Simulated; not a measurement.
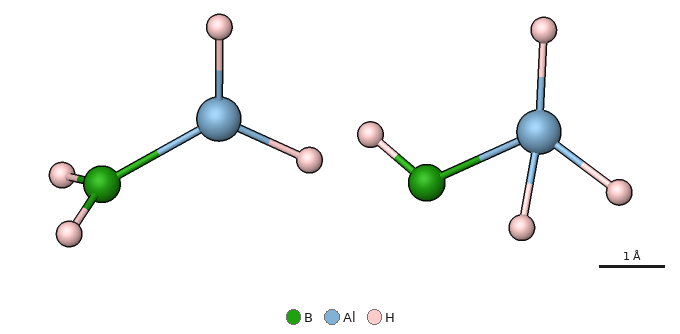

Two geometries of AlBH4, drawn at one scale. One is the start of a relaxation, the other its converged end. The picture is a ball-and-stick view, seen at a tilt.

Theory: RKS B3LYP-D4/def2-SVP. Settings: no spin polarisation; force threshold 0.02 eV/Å; at most 50 steps.

> Which geometry has the lower energy?

The left one is the relaxed one. The run was meant to prepare an end point of a later path (hydrogen shift) calculation, from a guessed geometry; whether the relaxed structure still is that end point isn't judged here. Over 12 geometry steps the energy falls by 486.0 kJ/mol. The largest force component goes from 3.6 to 0.0055 eV/Å. The largest move after the best rigid fit is that of an H atom, 1.75 Å. Largest moves by element: H 1.75 Å, B 0.55 Å, Al 0.37 Å. Among the contacts that change: Al–H 1.540 → 2.955 Å, B–H 2.021 → 1.212 Å, B–H 1.178 → 1.211 Å, Al–H 1.608 → 1.594 Å. New bonds form, among them: B–H (2.02 → 1.21 Å). Bonds break, among them: Al–H (1.54 → 2.95 Å). Among the angles between lasting bonds that change: Al–B–H 117.9° → 123.0°, B–Al–H 118.6° → 121.2°, H–Al–H 119.8° → 117.6°. Among other motions, groups turn about Al–B by about 90°. The run took 35 s on 1 thread of Intel(R) Xeon(R) Processor @ 2.50GHz (Skylake/Cascade Lake) (shared host), peak memory 0.12 GiB.
